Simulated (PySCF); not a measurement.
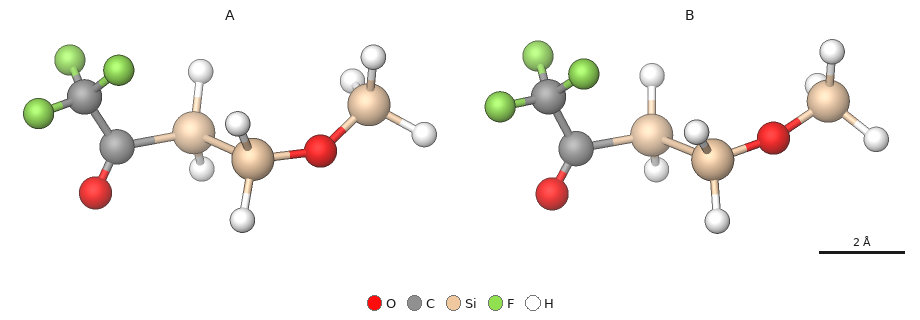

Two geometries of C₂H₇F₃O₂Si₃, drawn at one scale. One is the start of a relaxation, the other its converged end. The picture is a ball-and-stick view, seen at a tilt.

These are results of PySCF, PBE0-D3(BJ)/def2-SVP geometry optimisation, gas phase, not measurements. 

> Which of the two is the end point?

Structure A is the relaxed one. The start comes from GFN2-xTB. Its atoms were then displaced at random by about 0.01 Å. The atom that moves furthest after the best rigid fit is an H atom (0.37 Å). By element the largest moves are H 0.37 Å, O 0.35 Å, F 0.22 Å, C 0.09 Å, Si 0.09 Å. Among the contacts that change: O–Si 1.587 → 1.658 Å, C–Si 1.899 → 1.944 Å, H–Si 1.459 → 1.495 Å, O–Si 1.626 → 1.661 Å. Bond angles that change, for instance: Si–O–Si 166.2° → 144.5°, Si–Si–O 104.9° → 110.8°, C–Si–H 104.4° → 110.1°. After 19 geometry steps the energy has fallen by 37.1 kJ/mol.

Run time: the PBE0-D3(BJ)/def2-SVP geometry optimisation behind this (17 atoms in its input) took 17 min of wall time on one thread of Intel Xeon at 2.5 GHz, with a peak memory of 0.95 GiB. The host was shared with other jobs, which can slow a run.
